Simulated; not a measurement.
# The gap of SnPHO3 (Cc): a ladder of methods and an error budget

Wanted: the gap of SnPHO3 (Cc) by functionals, hybrids and G0W0, carried to the basis limit, with what remains uncertain.

Program: an electronic-structure code. Level of theory: density functionals, hybrids, G0W0, plane waves, PAW. Results are calculated unless marked as measured.

## (1) The structure

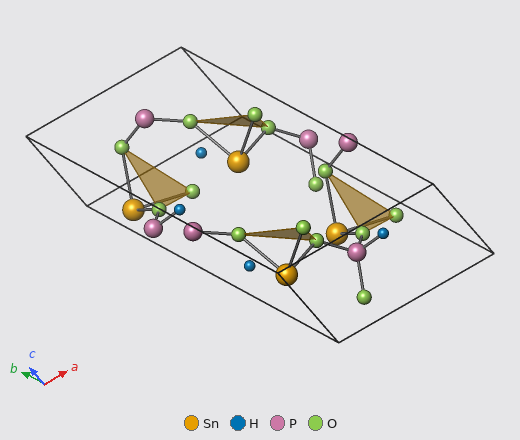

Start, viewed from a free direction; tin orange, hydrogen blue, phosphorus pink, oxygen green. This picture shows the conventional cell, with its axes. Bonds to atoms that aren't drawn are left out. Some periodic images of atoms are drawn too.

Structure file:

```cif
data_structure
_symmetry_space_group_name_H-M 'P 1'
_symmetry_Int_Tables_number 1
_cell_length_a 7.1153
_cell_length_b 7.1153
_cell_length_c 4.6819
_cell_angle_alpha 104.807
_cell_angle_beta 104.807
_cell_angle_gamma 120.368
_cell_volume 175.43
loop_
_atom_site_label
_atom_site_type_symbol
_atom_site_fract_x
_atom_site_fract_y
_atom_site_fract_z
_atom_site_occupancy
Sn1 Sn 0.02684 0.75608 0.92827 1
Sn2 Sn 0.75608 0.02684 0.42827 1
H3 H 0.43310 0.27630 0.90960 1
H4 H 0.27630 0.43310 0.40960 1
P5 P 0.64276 0.36444 0.10780 1
P6 P 0.36444 0.64276 0.60780 1
O7 O 0.75430 0.59570 0.41720 1
O8 O 0.59570 0.75430 0.91720 1
O9 O 0.58210 0.14530 0.17310 1
O10 O 0.14530 0.58210 0.67310 1
O11 O 0.79510 0.40870 0.92090 1
O12 O 0.40870 0.79510 0.42090 1
```

The start is a cell from the Crystallography Open Database.

## (2) Relaxing the structure

Gaps follow bond lengths, so the structure is brought to rest first.

This step: DFT, PBE, plane waves, PAW; PAW set soft_1.

The input, input.yaml:

```yaml
crystal:
  lattice:
    - [3.53785, -6.1734, 0.0]
    - [3.53785, 6.1734, 0.0]
    - [-2.4064519505, 0.0, 4.0161146174]
  atoms:
    - { symbol: Sn, position: [0.026838, 0.756082, 0.92827] }
    - { symbol: Sn, position: [0.756082, 0.026838, 0.42827] }
    - { symbol: H, position: [0.4331, 0.2763, 0.9096] }
    - { symbol: H, position: [0.2763, 0.4331, 0.4096] }
    - { symbol: P, position: [0.64276, 0.36444, 0.1078] }
    - { symbol: P, position: [0.36444, 0.64276, 0.6078] }
    - { symbol: O, position: [0.7543, 0.5957, 0.4172] }
    - { symbol: O, position: [0.5957, 0.7543, 0.9172] }
    - { symbol: O, position: [0.5821, 0.1453, 0.1731] }
    - { symbol: O, position: [0.1453, 0.5821, 0.6731] }
    - { symbol: O, position: [0.7951, 0.4087, 0.9209] }
    - { symbol: O, position: [0.4087, 0.7951, 0.4209] }
kpoints:
  mp_grid: { grid: [4, 4, 6] }
hamiltonian:
  xc: pbe
  pseudopotentials: { kind: paw, paw: { folder: soft_1 } }
scf:
  occupations: { method: fermi_dirac, width: 0.02 }
relax:
  f_tol: 0.02
  max_steps: 60
```

Command:

```console
> dft run input.yaml --threads 2 --pin off --max-ram 92160MiB --backend cuda --events-out ev --progress --plain --runs-dir out --devices 1 --max-vram 13GiB
```

Numbers of over 12 decimals in the logs are rounded to 6 here.

The program printed:

```text
GPUs: using 1 of 1 available (devices: 1).
Engine: dft, x86_64-unknown-linux-gnu
Pseudopotentials: kind: paw
Pseudopotential: Sn, paw, valence charge 14, recommended cutoff 420 eV (normal), soft_1/Sn.paw
Pseudopotential: H, paw, valence charge 1, recommended cutoff 420 eV (normal), soft_1/H.paw
Pseudopotential: P, paw, valence charge 5, recommended cutoff 420 eV (normal), soft_1/P.paw
Pseudopotential: O, paw, valence charge 6, recommended cutoff 420 eV (normal), soft_1/O.paw
Functional definition: PBE
  parameter kappa = 0.804
  parameter beta = 0.066725
  exchange = pbe_x(kappa = kappa, mu = beta*pi^2/3)
  correlation = pbe_c(beta = beta)
device memory: the entry about to start is reckoned to put 2.4 GiB on a device that reports 49.3 GiB free (of which the cap on the GPU budget leaves the run 13.0 GiB)
GPU FFT provider: cuFFT
GPU libraries: cuBLAS 13.8.2, cuFFT 12.4.0, cuSOLVER 12.3.4
Crystal: 12 atoms, lattice volume = 175.428 Å³
Basis set: ecut = 420 eV, 3423 PW (Γ), exchange–correlation on 96×96×64 points (8 copies of the dense FFT grid, shifted against one another)
Bands: 50, of which v1, the nominal top of the filled ones, is band 38 counted from 1 (37 counted from 0)
Symmetry: 2 space group operations
Space group: Cc (ITA 9), of the structure as read, at distance tolerance 5.6e-5 Å
k-points: 34 of 96 (time reversal used)
Non-local potential: Sn, projectors of the file, l = 0: 2, l = 1: 2, l = 2: 2, l = 3: 1
Non-local potential: H, projectors of the file, l = 0: 2, l = 1: 1
Non-local potential: P, projectors of the file, l = 0: 2, l = 1: 2, l = 2: 1
Non-local potential: O, projectors of the file, l = 0: 2, l = 1: 2, l = 2: 1
PAW form: soft (Blöchl's): semilocal exchange-correlation on the pseudo side does not see the compensation charge
PAW one-centre angular grid: Sn, 590 points (default); XC on 64 Gauss nodes
PAW one-centre angular grid: H, 110 points (default); XC on 64 Gauss nodes
PAW one-centre angular grid: P, 110 points (default); XC on 64 Gauss nodes
PAW one-centre angular grid: O, 110 points (default); XC on 64 Gauss nodes
Initial density: superposition of atomic densities (chi_scale 0.1, normalization cell, long waves kept (reshape's long-wave potential 0.30 eV rms))
Initial wavefunctions: pseudopotential atomic-orbital guess
GPU buffer pool allocated for 73728 grid points (all kernels)
GPU transforms: local potential and band sums: pruned to the plane-wave sphere, on 48×48×32
Functional: x = pbe(κ = 0.804, μ = 0.219515), c = pbe(β = 0.066725)
SCF iter   1: F=—  HF=-17001.786318 eV  |F-HF|=—  |Δ(HF+E_count)|=         —  Δρ=8.65e-2  dr2=1.07e1  ethr=3.10e-3  ⟨swp⟩=7.9  Hψ=8268  notcnv=0  defer=33
[...]
relax step   2: F+E_penalty+E_count = -16999.31060578 eV  Δ(F+E_penalty+E_count) = -8.045e-1 eV  max|allowed force component| = 1.697e0 eV/Å  Δτ_max = 0.1275 Å  (5 SCF iters, dr2 threshold 1.00e-4 eV, accepted)
[...]
relax step   5: F+E_penalty+E_count = -16999.55825926 eV  Δ(F+E_penalty+E_count) = +3.983e-3 eV  max|allowed force component| = 2.365e-1 eV/Å  Δτ_max = 0.0342 Å  (7 SCF iters, dr2 threshold 1.09e-6 eV, rejected (line search))
[...]
relax step   8: F+E_penalty+E_count = -16999.56907566 eV  Δ(F+E_penalty+E_count) = -2.836e-4 eV  max|allowed force component| = 1.520e-2 eV/Å  Δτ_max = 0.0074 Å  (6 SCF iters, accepted)
SCF converged after 6 iterations
Free energy (F): -16999.569076 eV
Harris-Foulkes:  -16999.569076 eV  (|F-HF|=5.62e-9)
Internal energy: -16999.569076 eV  (E = F + TS)
E sigma→0 (E₀):  -16999.569076 eV
Fermi energy:    6.336077 eV
--- Per-component energies (eV) ---
  E_band       = -466.142744
  E_kinetic    = 1532.882801
  E_local      = -6093.803574  (includes V_loc(G=0)·N_el)
  E_nonlocal   = 665.670353
  E_hartree    = 2604.366482
  E_xc         = -848.725405
  E_vxc        = -857.806153  (∫ρ·V_xc dr)
  E_paw        = -10831.569642  (= ΣΔE_a)
  E_vpaw       = -921.818927  (= ΣTr[D̂ρ^β])
  E_aug_tail   = 0.003085  (compensation charges beyond the density's cutoff)
  E_ewald      = -4028.393175
  E_smearing   = -0.000000  (= −TS)
  E_closure    = -0.000000  (closes the sum)
  Σ components = -16999.569076   (vs F -16999.569076, Δ=0.00e0)
--- Forces (eV/Å), atoms counted from 1 ---
  atom   1  Sn    -0.00121050     0.01318834     0.00219091
  atom   2  Sn    -0.00121050    -0.01318834     0.00219091
  atom   3  H     -0.00038547    -0.00210375     0.00106247
  atom   4  H     -0.00038547     0.00210375     0.00106247
  atom   5  P      0.00860296    -0.01103599    -0.01520191
  atom   6  P      0.00860296     0.01103599    -0.01520191
  atom   7  O      0.00165550    -0.00856893     0.01290587
  atom   8  O      0.00165550     0.00856893     0.01290587
  atom   9  O     -0.00263792     0.00225641    -0.00566293
  atom  10  O     -0.00263792    -0.00225641    -0.00566293
  atom  11  O     -0.00599272     0.00788436     0.00467378
  atom  12  O     -0.00599272    -0.00788436     0.00467378
  max |Σ_I F_I| component: 6.37e-5 eV/Å
--- Relaxed structure (8 steps of the walk, 7 accepted, 0 SCFs on fresh bases) ---
  F+E_penalty+E_count = -16999.56907566 eV   max|allowed force component| = 1.520e-2 eV/Å
  atoms:
    - { symbol: Sn, position: [0.034635, 0.757617, 0.941312] }
    - { symbol: Sn, position: [0.757617, 0.034635, 0.441312] }
    - { symbol: H, position: [0.412536, 0.301961, 0.896928] }
    - { symbol: H, position: [0.301961, 0.412536, 0.396928] }
    - { symbol: P, position: [0.638618, 0.365696, 0.108934] }
    - { symbol: P, position: [0.365696, 0.638618, 0.608934] }
    - { symbol: O, position: [0.762688, 0.607040, 0.419058] }
    - { symbol: O, position: [0.607040, 0.762688, 0.919058] }
    - { symbol: O, position: [0.565635, 0.143161, 0.173991] }
    - { symbol: O, position: [0.143161, 0.565635, 0.673991] }
    - { symbol: O, position: [0.792271, 0.398863, 0.916647] }
    - { symbol: O, position: [0.398863, 0.792271, 0.416647] }
```

The job ended after 36 s (1 × NVIDIA H100 80GB HBM3 (shared by 6 runs) with 2 threads of AMD EPYC 7R13 (Zen 3), shared host; peak memory 0.98 GiB).

Step by step:

```
step  energy less that of the first step (eV)  largest force component (eV/Å)
   1                                   0.0000                          3.9783
   2                                  -0.8045                          1.6973
   3                                  -1.0479                          0.3243
   4                                  -1.0562                          0.1323
   5                                  -1.0522                          0.2365
   6                                  -1.0618                          0.0483
   7                                  -1.0627                          0.0383
   8                                  -1.0630                          0.0152
```

Relaxation step 5 was tried and not accepted.

The run keeps the 2 symmetry operations that it works with, so distortions that break them were not tested.

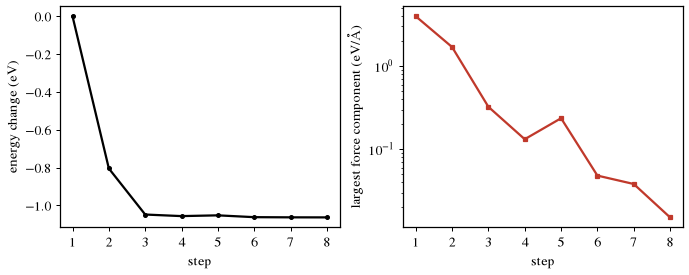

Energy and largest force along the relaxation.

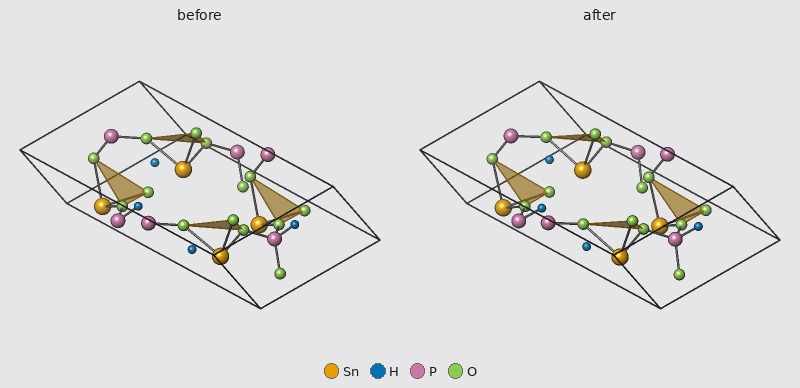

The structure before and after the relaxation, drawn at the same scale. Bonds to atoms that aren't drawn are left out.

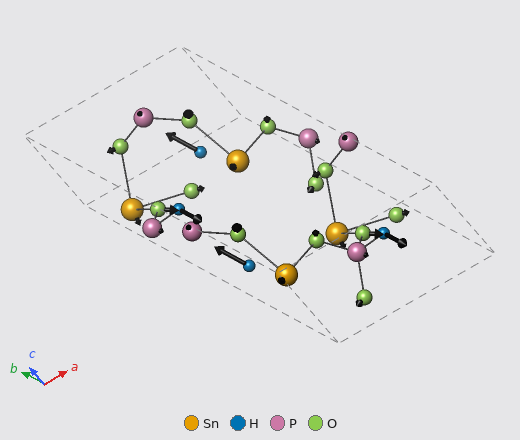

Displacements in the relaxation, exaggerated; the longest in the cell stands for 0.29 Å. Bonds to atoms that aren't drawn are left out. Some periodic images of atoms are drawn too.

The atoms that moved most (Å):

```
atom      dx      dy      dz  length
  H3   0.049   0.285  -0.051   0.294
  H4   0.049  -0.285  -0.051   0.294
 O10  -0.068  -0.088   0.004   0.112
  O9  -0.068   0.088   0.004   0.112
  O8   0.065  -0.018   0.007   0.068
  O7   0.065   0.018   0.007   0.068
 Sn2   0.002   0.039   0.052   0.065
 Sn1   0.002  -0.039   0.052   0.065
```

Final coordinates:

```cif
data_structure
_symmetry_space_group_name_H-M 'P 1'
_symmetry_Int_Tables_number 1
_cell_length_a 7.1153
_cell_length_b 7.1153
_cell_length_c 4.6819
_cell_angle_alpha 104.807
_cell_angle_beta 104.807
_cell_angle_gamma 120.368
_cell_volume 175.43
loop_
_atom_site_label
_atom_site_type_symbol
_atom_site_fract_x
_atom_site_fract_y
_atom_site_fract_z
_atom_site_occupancy
Sn1 Sn 0.03463 0.75762 0.94131 1
Sn2 Sn 0.75762 0.03463 0.44131 1
H3 H 0.41254 0.30196 0.89693 1
H4 H 0.30196 0.41254 0.39693 1
P5 P 0.63862 0.36570 0.10893 1
P6 P 0.36570 0.63862 0.60893 1
O7 O 0.76269 0.60704 0.41906 1
O8 O 0.60704 0.76269 0.91906 1
O9 O 0.56563 0.14316 0.17399 1
O10 O 0.14316 0.56563 0.67399 1
O11 O 0.79227 0.39886 0.91665 1
O12 O 0.39886 0.79227 0.41665 1
```

## (3) PBE bands

The cheap functional maps the bands first; the places of the edges decide which points the dearer methods must see.

The input, input.yaml:

```yaml
crystal:
  lattice:
    - [3.53785, -6.1734, 0.0]
    - [3.53785, 6.1734, 0.0]
    - [-2.4064519505, 0.0, 4.0161146174]
  atoms:
    - { symbol: Sn, position: [0.0346348397, 0.7576168482, 0.9413116492] }
    - { symbol: Sn, position: [0.7576168482, 0.0346348397, 0.4413116492] }
    - { symbol: H, position: [0.4125363365, 0.3019608886, 0.896928282] }
    - { symbol: H, position: [0.3019608886, 0.4125363365, 0.396928282] }
    - { symbol: P, position: [0.6386177545, 0.3656956079, 0.108934328] }
    - { symbol: P, position: [0.3656956079, 0.6386177545, 0.608934328] }
    - { symbol: O, position: [0.762687513, 0.6070401173, 0.4190579079] }
    - { symbol: O, position: [0.6070401173, 0.762687513, 0.9190579079] }
    - { symbol: O, position: [0.5656347291, 0.1431609431, 0.173991049] }
    - { symbol: O, position: [0.1431609431, 0.5656347291, 0.673991049] }
    - { symbol: O, position: [0.7922713772, 0.3988630448, 0.916646784] }
    - { symbol: O, position: [0.3988630448, 0.7922713772, 0.416646784] }
kpoints:
  mp_grid: { grid: [4, 4, 6] }
  band_path:
    path:
      - [[0.0, 0.0, 0.0], [0.0, 0.0, -0.5], [-0.48091929, 0.48091929, -0.5]]
      - [[0.48091929, 0.51908071, -0.5], [0.5, 0.5, -0.5], [0.0, 0.0, 0.0], [-0.5, 0.5, 0.0]]
      - [[0.0, 0.5, -0.5], [0.0, 0.0, 0.0], [0.0, 0.5, 0.0]]
    npoints: 10
hamiltonian:
  xc: pbe
  pseudopotentials: { kind: paw, paw: { folder: soft_1 } }
scf:
  occupations: { method: fermi_dirac, width: 0.02 }
  n_extra_bands: 8
output:
  eigenvalues: true
  forces: true
  stress: true
  write_density: true
  write_potential: true
  elf: true
  volumetric_format: npy
```

The program printed:

```text
[...]
GPUs: using 1 of 1 available (devices: 1).
[...]
GPU FFT provider: cuFFT
GPU libraries: cuBLAS 13.8.2, cuFFT 12.4.0, cuSOLVER 12.3.4
Crystal: 12 atoms, lattice volume = 175.428 Å³
Basis set: ecut = 420 eV, 3423 PW (Γ), exchange–correlation on 96×96×64 points (8 copies of the dense FFT grid, shifted against one another)
Bands: 46, of which v1, the nominal top of the filled ones, is band 38 counted from 1 (37 counted from 0)
Symmetry: 2 space group operations
[...]
k-points: 34 of 96 (time reversal used)
[...]
GPU buffer pool allocated for 73728 grid points (all kernels)
[...]
SCF iter   1: F=—  HF=-17002.344532 eV  |F-HF|=—  |Δ(HF+E_count)|=         —  Δρ=7.81e-2  dr2=9.57e0  ethr=3.10e-3  ⟨swp⟩=8.8  Hψ=7525  notcnv=0
[...]
SCF iter  11: F=-16999.569076 eV  HF=-16999.569076 eV  |F-HF|=3.92e-9  |Δ(HF+E_count)|=   6.74e-9  Δρ=2.71e-6  dr2=1.23e-8  ethr=1.32e-10  ⟨swp⟩=12.1  Hψ=13838  notcnv=0
SCF 1 converged in 11 iterations: F = -16999.569076 eV  dr2 = 1.23e-8
[...]
NSCF: frozen V_eff on 73 k-points
SCF converged after 11 iterations
Free energy (F): -16999.569076 eV
[...]
Internal energy: -16999.569076 eV  (E = F + TS)
E sigma→0 (E₀):  -16999.569076 eV
Fermi energy:    6.336082 eV
[...]
--- Forces (eV/Å), atoms counted from 1 ---
  atom   1  Sn    -0.00125371     0.01325929     0.00222306
  atom   2  Sn    -0.00125371    -0.01325929     0.00222306
  atom   3  H     -0.00037921    -0.00208244     0.00106136
  atom   4  H     -0.00037921     0.00208244     0.00106136
  atom   5  P      0.00861541    -0.01106847    -0.01523184
  atom   6  P      0.00861541     0.01106847    -0.01523184
  atom   7  O      0.00168562    -0.00852333     0.01295042
  atom   8  O      0.00168562     0.00852333     0.01295042
  atom   9  O     -0.00266932     0.00223926    -0.00565680
  atom  10  O     -0.00266932    -0.00223926    -0.00565680
  atom  11  O     -0.00600809     0.00792195     0.00467960
  atom  12  O     -0.00600809    -0.00792195     0.00467960
  max |Σ_I F_I| component: 5.16e-5 eV/Å
--- Stress (GPa, compression-positive) ---
        2.133662       0.000000      -0.506794
        0.000000       1.353939       0.000000
       -0.506795       0.000000       1.995107
  P = ⅓ Tr σ = 1.8276 GPa (18.276 kbar)
--- Band table (eV; the first three rows and the last of 34) ---
  k-point 0: bands = [... 34 lower, 2.7981, 2.8928, 3.7138, 4.5507, 8.3247, 9.5651, 9.6374, 9.8447, ... 4 higher]
  k-point 1: bands = [... 34 lower, 2.7536, 3.0101, 3.6243, 4.4017, 8.3630, 9.3163, 9.5383, 10.1718, ... 4 higher]
  k-point 2: bands = [... 34 lower, 2.8663, 3.2672, 3.4803, 4.1099, 8.2209, 8.6018, 9.7659, 10.1503, ... 4 higher]
  k-point 33: bands = [... 34 lower, 3.1685, 3.1685, 3.7710, 3.7710, 8.2018, 8.2018, 9.5548, 9.5548, ... 4 higher]
```

Elapsed: 11 s, on 1 × NVIDIA H100 80GB HBM3 (shared by 6 runs) with 2 threads; peak memory 1.1 GiB; 13 s of CPU time.

This step gave:

```
pressure             : 1.828 GPa
filled bands         : 38
gap                  : 3.573 eV
valence top at       : k = (0.100, 0.100, -0.100)
conduction bottom at : k = (0.000, 0.000, -0.450)
least direct gap     : 3.774 eV
```

The gap is indirect, with the least direct gap 0.20 eV higher.

Electronic bands along the path, in eV, zero at the top of the highest nominally filled band:

```
     point  band 35  band 36  band 37  band 38  band 39  band 40  band 41  band 42
         Γ    -1.75    -1.66    -0.84     0.00     3.77     5.01     5.08     5.29
         A    -1.39    -1.39    -0.83    -0.83     3.59     3.59     5.51     5.51
        I2    -1.38    -1.38    -0.78    -0.78     3.65     3.65     5.00     5.00
 jump to I    -1.38    -1.38    -0.78    -0.78     3.65     3.65     5.00     5.00
        M2    -1.38    -1.38    -0.78    -0.78     3.65     3.65     5.00     5.00
         Γ    -1.75    -1.66    -0.84     0.00     3.77     5.01     5.08     5.29
         Y    -1.70    -1.68    -0.72    -0.72     4.14     4.48     5.00     5.18
jump to L2    -1.58    -1.35    -0.93    -0.35     3.73     4.28     5.13     5.35
         Γ    -1.75    -1.66    -0.84     0.00     3.77     5.01     5.08     5.29
        V2    -1.80    -1.64    -0.89    -0.25     4.32     4.56     4.96     5.55
```

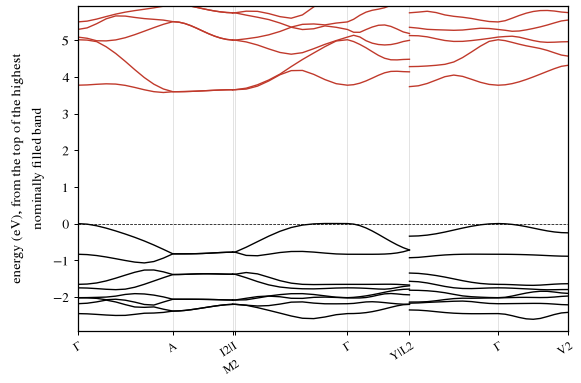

Electronic bands along the path; lines of filled and empty bands in two colours.

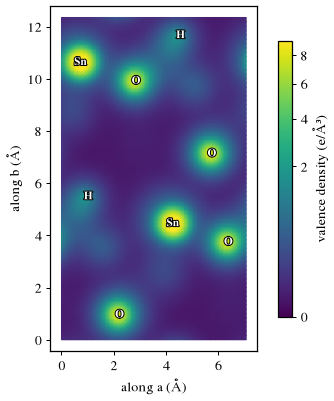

Valence density in the ab plane of the conventional cell at fractional z = 0.059, with atoms of Sn and H and O within 0.2 Å of it. It is the smooth field of the valence electrons, not physical close to the nuclei. The colour scale is stretched toward low values.

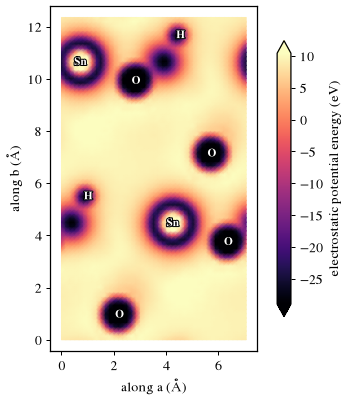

Electrostatic potential energy in the ab plane of the conventional cell at fractional z = 0.059, with atoms of Sn and H and O within 0.2 Å of it. With pseudopotentials it is smooth inside the atoms' cores, unlike the true potential.

## (4) LDA

A second semilocal functional shows how much of the gap hangs on that choice alone.

This step: DFT, LDA, plane waves, PAW; PAW set soft_1.

input.yaml, as its differences from that of step 3:

```diff
@@ -22,11 +22,18 @@
     path:
-      - [[0.0, 0.0, 0.0], [0.0, 0.0, -0.5], [-0.48091929, 0.48091929, -0.5]]
-      - [[0.48091929, 0.51908071, -0.5], [0.5, 0.5, -0.5], [0.0, 0.0, 0.0], [-0.5, 0.5, 0.0]]
-      - [[0.0, 0.5, -0.5], [0.0, 0.0, 0.0], [0.0, 0.5, 0.0]]
-    npoints: 10
+      - [0.0, 0.0, 0.0]
+      - [0.0, 0.0, -0.5]
+      - [-0.48091929, 0.48091929, -0.5]
+      - [0.48091929, 0.51908071, -0.5]
+      - [0.5, 0.5, -0.5]
+      - [-0.5, 0.5, 0.0]
+      - [0.0, 0.5, -0.5]
+      - [0.0, 0.5, 0.0]
+      - [0.1, 0.1, -0.1]
+      - [0.0, 0.0, -0.45]
+    npoints: 1
 hamiltonian:
-  xc: pbe
-  pseudopotentials: { kind: paw, paw: { folder: soft_1 } }
+  xc: lda
+  pseudopotentials: { kind: paw, paw: { folder: soft_1 }, xc_functional: pbe }
 scf:
-  occupations: { method: fermi_dirac, width: 0.02 }
+  occupations: { method: fixed }
   n_extra_bands: 8
@@ -36,5 +43 @@
   stress: true
-  write_density: true
-  write_potential: true
-  elf: true
-  volumetric_format: npy
```

The program printed:

```text
[...]
GPUs: using 1 of 1 available (devices: 1).
[...]
GPU FFT provider: cuFFT
GPU libraries: cuBLAS 13.8.2, cuFFT 12.4.0, cuSOLVER 12.3.4
Crystal: 12 atoms, lattice volume = 175.428 Å³
Basis set: ecut = 420 eV, 3423 PW (Γ)
Bands: 46, of which v1, the nominal top of the filled ones, is band 38 counted from 1 (37 counted from 0)
Symmetry: 2 space group operations
[...]
k-point 0: bands = [... 34 lower, 2.4971, 2.5368, 3.3962, 4.1601, 7.8247, 9.0764, 9.1447, 9.3361, ... 4 higher]
  k-point 1: bands = [... 34 lower, 2.4444, 2.6516, 3.2941, 4.0144, 7.8674, 8.8220, 9.0387, 9.6629, ... 4 higher]
  k-point 2: bands = [... 34 lower, 2.5106, 2.9147, 3.1210, 3.7327, 7.7241, 8.1015, 9.2489, 9.6249, ... 4 higher]
  k-point 33: bands = [... 34 lower, 2.8355, 2.8355, 3.3940, 3.3940, 7.6978, 7.6978, 9.0400, 9.0400, ... 4 higher]
[key lines of the parts left out:]
SCF converged after 11 iterations
Free energy (F): -16577.048452 eV
Fermi energy:    4.160101 eV
P = ⅓ Tr σ = -4.2324 GPa (-42.324 kbar)
```

Run time: 13 s. Hardware: 1 × NVIDIA H100 80GB HBM3 (shared by 6 runs) with 2 threads; peak memory 0.96 GiB.

This step gave:

```yaml
pressure: -4.232 GPa
gap: 3.461 eV
valence_top_at: k = (0.100, 0.100, -0.100)
conduction_bottom_at: k = (0.000, 0.000, -0.450)
least_direct_gap: 3.665 eV
```

The gap stands −0.11 eV against PBE.

(Part 1 of 4 ends here.)

[Paths, hosts, dates, memory and timing lines, banners, echoed tables and standing remarks are left out of the program output.]

[Logs are printed without paths, hosts, clocks, repeated set-up lines and the standing remarks that a program may print on its own settings, such as how far it seeks lower states.]

[Runs of the session that timed out or met a known fault of the program may be left out.]

[Cells called generated may have been cut or substituted from an entry of the Crystallography Open Database or the Materials Project.]

[Hosts, paths, dates, database ids (printed as entryN), source tags and the programs' standing remarks are cut or masked in the printed files.]
